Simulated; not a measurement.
# LiCl: further runs on a relaxed guess

The task, for LiCl: compute bands, density of states and charges, tighten the relaxation and compute its phonons.

Method: DFT PBE, scalar-relativistic, plane waves, PAW.

**1. Starting point**

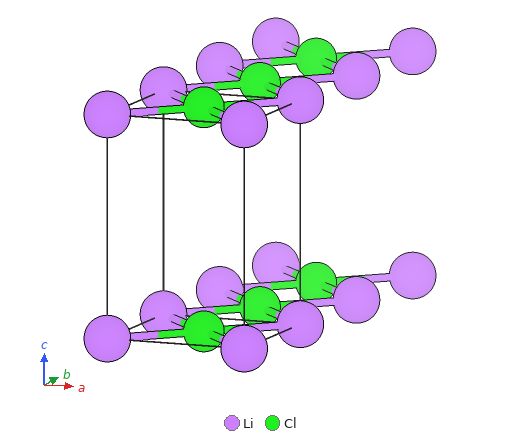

Start, viewed slightly off an axis; lithium purple, chlorine green. 1×3×1 cells are drawn. Atoms on the faces are drawn again on the opposite ones.

Structure file:

```xyz
2
Lattice="3.4326 0.0000 0.0000 0.0000 3.4326 0.0000 0.0000 0.0000 5.2864" Properties=species:S:1:pos:R:3 pbc="T T T"
Li    0.0000    0.0000    0.0000
Cl    1.7163    1.7163    0.0000
```

It is the end of an earlier relaxation with the same method, from a generated guess; it needn't be the stable form of this composition. At a tolerance of 0.02 Å it has space group P4/mmm (No. 123); it has 31.14 Å³/atom, an uncorrected energy of -1.75 eV/atom over the elements.

**2. Static run: bands, density of states and charges**

input.yaml

```yaml
crystal:
  lattice:
    - [3.4326199224, 0.0, 0.0]
    - [0.0, 3.4326199224, 0.0]
    - [0.0, 0.0, 5.2863800511]
  atoms:
    - { symbol: Li, position: [0.0, 0.0, 0.0] }
    - { symbol: Cl, position: [0.5, 0.5, 0.0] }
basis:
  ecutwfc: 420
kpoints:
  mp_grid: { grid: [8, 8, 4] }
  band_path:
    path:
      - [[0.0, 0.0, 0.0], [0.0, 0.5, 0.0], [0.5, 0.5, 0.0], [0.0, 0.0, 0.0], [0.0, 0.0, 0.5], [0.0, 0.5, 0.5], [0.5, 0.5, 0.5], [0.0, 0.0, 0.5]]
      - [[0.0, 0.5, 0.0], [0.0, 0.5, 0.5]]
      - [[0.5, 0.5, 0.0], [0.5, 0.5, 0.5]]
    npoints: 14
hamiltonian:
  xc: pbe
scf:
  occupations: { method: gaussian, width: 0.02 }
  n_extra_bands: 6
output:
  forces: true
  stress: true
  eigenvalues: true
  populations: true
  dos: { projected: true, de: 0.02, nscf_kmesh: { grid: [12, 12, 6] } }
  bader: true
  write_density: true
  write_potential: true
  elf: true
  volumetric_format: npy
```

Run with:

```console
> dft run input.yaml --threads 1 --pin off --max-ram 2048MiB --backend cpu --events-out ev --progress --plain --runs-dir out
```

Standard output, shortened:

```text
Warning: RAYON_NUM_THREADS=1 ignored (pool sized by the plan → 1); use --threads N
scf.n_extra_bands = 6 over 5 filled bands (N_el = 10.0): the run solves 11 bands
[...]
Pseudopotentials: kind: paw
Pseudopotential: Li, paw, valence charge 3, recommended cutoff 420 eV (normal), Li.paw
Pseudopotential: Cl, paw, valence charge 7, recommended cutoff 420 eV (normal), Cl.paw
Functional definition: PBE
[...]
Crystal: 2 atoms, lattice volume = 62.289 Å³
Basis set: ecut = 420 eV, 1237 PW (Γ), exchange–correlation on 48×48×72 points (8 copies of the dense FFT grid, shifted against one another)
Bands: 11, of which v1, the nominal top of the filled ones, is band 5 counted from 1 (4 counted from 0)
Symmetry: 16 space group operations
Space group: P4/mmm (ITA 123), of the structure as read, at distance tolerance 4.0e-5 Å
k-points: 45 of 256
[...]
WARN: The input density's exchange-correlation potential varies sharply where the density is thin. Do not read a vacuum level from v_tot or v_xc, or from such a field of the output density. On a cell that repeats whose density bears no net charge and no dipole along the vacuum's axis use [...]
Free energy (F): -1287.624826 eV
[...]
E sigma→0 (E₀):  -1287.624826 eV
Fermi energy:    0.400901 eV
[...]
--- Forces (eV/Å), atoms counted from 1 ---
  atom   1  Li     0.00000000     0.00000000     0.00000000
  atom   2  Cl     0.00000000    -0.00000000     0.00000000
[...]
--- Stress (GPa, compression-positive) ---
        0.047841       0.000000       0.000000
        0.000000       0.047841       0.000000
        0.000000       0.000000       0.022201
  P = ⅓ Tr σ = 0.0393 GPa (0.393 kbar)
--- Band table (eV; the first three rows and the last of 45) ---
  k-point 0: bands = ["-45.8091", "-15.0802", "-3.2358", "-2.4640", "-2.4640", "2.8211", "7.3140", "7.5371", "7.6077", "12.5702", "12.5702"]
[...]
--- Löwdin populations: 2 sites ---
  site symbol       q [e]
     0     Li      2.2533
     1     Cl      7.6873
  spilling = 0.005932 (of n_electrons = 10.000000)
--- Bader charges: 2 sites ---
  site symbol  charge [e]  shift [e]
     0     Li      0.9020     0.0005
     1     Cl     -0.9020     0.0005
  estimated error of the sums over rays = 4.9e-5 e
```

Wall time 15 s (1 thread of Arm Neoverse V1, shared host); peak memory 0.33 GiB.

By site:

```csv
atom,Löwdin electrons,Bader charge (e),Bader volume (Å³)
Li1,2.25,+0.90,4.2
Cl2,7.69,-0.90,37.4
```

bands.tsv at the labelled points (eV, zero at the valence-band top; the bands nearest the gap):

```tsv
point	band 3	band 4	band 5	band 6	band 7	band 8	band 9
Γ	-1.22	-0.45	-0.45	4.84	9.33	9.56	9.63
X	-2.48	-0.66	0.00	7.47	7.52	8.46	9.45
M	-2.42	-2.42	-0.27	7.66	10.49	10.49	10.61
Γ	-1.22	-0.45	-0.45	4.84	9.33	9.56	9.63
Z	-1.44	-0.44	-0.44	6.54	7.07	9.71	11.73
R	-2.46	-0.78	0.00	6.14	8.25	9.89	10.21
A	-2.41	-2.41	-0.35	8.09	9.23	9.23	9.30
Z	-1.44	-0.44	-0.44	6.54	7.07	9.71	11.73
X	-2.48	-0.66	0.00	7.47	7.52	8.46	9.45
R	-2.46	-0.78	0.00	6.14	8.25	9.89	10.21
M	-2.42	-2.42	-0.27	7.66	10.49	10.49	10.61
A	-2.41	-2.41	-0.35	8.09	9.23	9.23	9.30
```

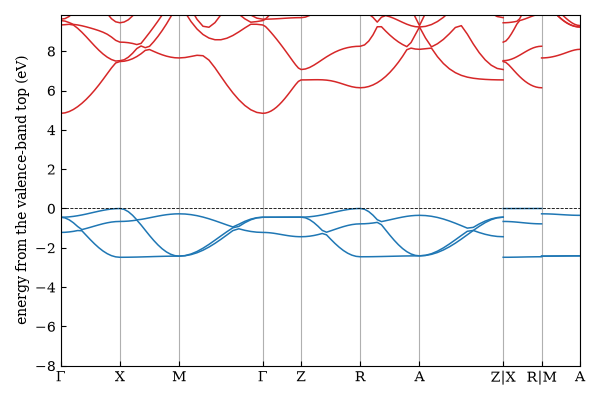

Bands along the path; filled bands blue, empty bands red. Deeper bands lie below the window drawn.

Counts of states by energy window (eV from the valence-band top), total and by projection:

```
from  to  total  Li 2s  Cl 3p
  -2  -1   1.71   0.04   1.63
  -1   0   2.98   0.02   2.94
   0   1   0.00   0.00   0.00
   1   2   0.00   0.00   0.00
   2   3   0.00   0.00   0.00
   3   4   0.00   0.00   0.00
   4   5   0.00   0.00   0.00
   5   6   0.23   0.16   0.01
   6   7   1.09   0.34   0.03
   7   8   0.94   0.38   0.02
   8   9   1.65   0.42   0.03
   9  10   1.85   0.12   0.01
```

Below -2 eV lie 5 or so more states.

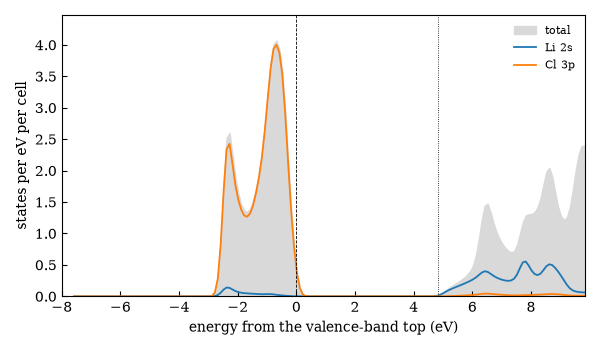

Total and projected density of states, smoothed over about 0.40 eV. The dotted line marks the lowest empty level found on the path.

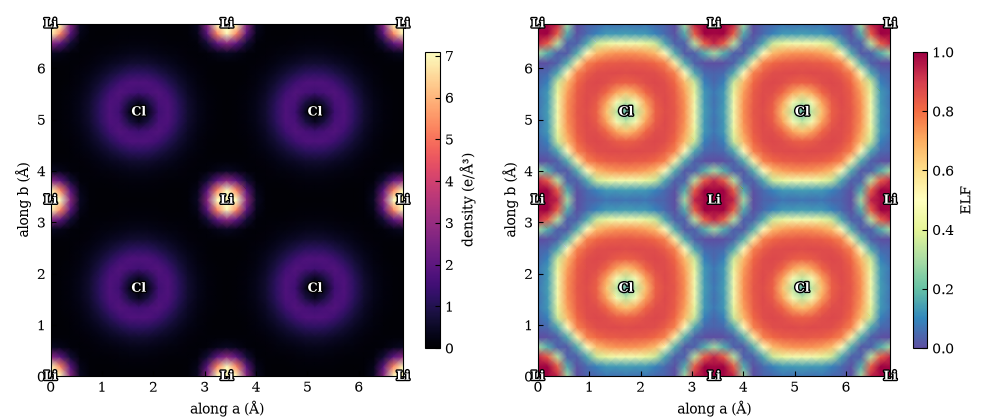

Density (left) and ELF (right) in a lattice plane of the grid's cell (edges 3.43 and 3.43 Å, at 0.000 of the third edge), which holds Li and Cl. Only atoms in the plane are labelled; the density scale stops at 7.09 e/Å³. Both are smooth fields of the valence electrons: close to the nuclei they are not physical.

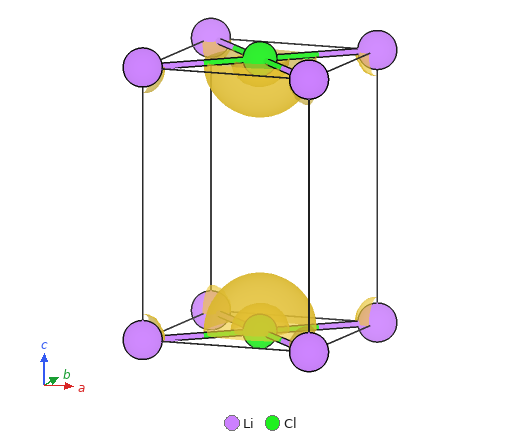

Surface of ELF = 0.82, drawn in one cell.

The highest ELF values outside the cores: 0.88 in the shell around Cl, 0.8 Å from Cl.

**3. Changing settings: mp_grid.shift [0.5, 0.5, 0.5], scf.algorithm density_mixing**

input.yaml

```yaml
crystal:
  lattice:
    - [3.4326199224, 0.0, 0.0]
    - [0.0, 3.4326199224, 0.0]
    - [0.0, 0.0, 5.2863800511]
  atoms:
    - { symbol: Li, position: [0.0, 0.0, 0.0] }
    - { symbol: Cl, position: [0.5, 0.5, 0.0] }
basis:
  ecutwfc: 420
kpoints:
  mp_grid: { grid: [8, 8, 4], shift: [0.5, 0.5, 0.5] }
hamiltonian:
  xc: pbe
scf:
  occupations: { method: gaussian, width: 0.02 }
  algorithm: density_mixing
output:
  forces: true
  eigenvalues: true
  stress: true
```

Run with:

```console
> dft run input.yaml --threads 1 --pin off --max-ram 2048MiB --backend cpu --events-out ev --progress --plain --runs-dir out
```

Standard output, shortened:

```text
Warning: RAYON_NUM_THREADS=1 ignored (pool sized by the plan → 1); use --threads N
[...]
[... 4 set-up lines as earlier in the session ...]
[...]
Crystal: 2 atoms, lattice volume = 62.289 Å³
[...]
--- Forces (eV/Å), atoms counted from 1 ---
  atom   1  Li     0.00000000     0.00000000     0.00000000
  atom   2  Cl     0.00000000     0.00000000     0.00000000
[...]
--- Stress (GPa, compression-positive) ---
        0.047512       0.000000       0.000000
        0.000000       0.047512       0.000000
        0.000000       0.000000       0.022148
  P = ⅓ Tr σ = 0.0391 GPa (0.391 kbar)
--- Band table (eV; the first three rows and the last of 20) ---
  k-point 0: bands = ["-45.8090", "-15.0592", "-3.2318", "-2.5633", "-2.5357", "3.1103", "6.8713", "7.7828", "7.9206"]
[...]
```

Wall time 0.91 s (1 thread of Arm Neoverse V1, shared host); peak memory 0.27 GiB.

| run | ending | energy change | pressure (GPa) | gap (eV) | force (eV/Å) | cycles | time |
| --- | --- | --- | --- | --- | --- | --- | --- |
| step 2 | converged | 0 | 0.0 | 4.84 | 0.00 | 6 | 15 s |
| variant | converged | 0.0 meV/atom | 0.0 | 5.27 | 0.00 | 6 | 0.91 s |

Changing the k-point mesh and solver moves the energy by 0.0 meV/atom, and the gap on the mesh goes from 4.84 to 5.27 eV. The energy is not variational in the mesh, so the sign tells nothing. A gap read on a mesh depends on which points the mesh holds, and a coarse mesh shifts the density too.

(Continued in part 2 of 3.)
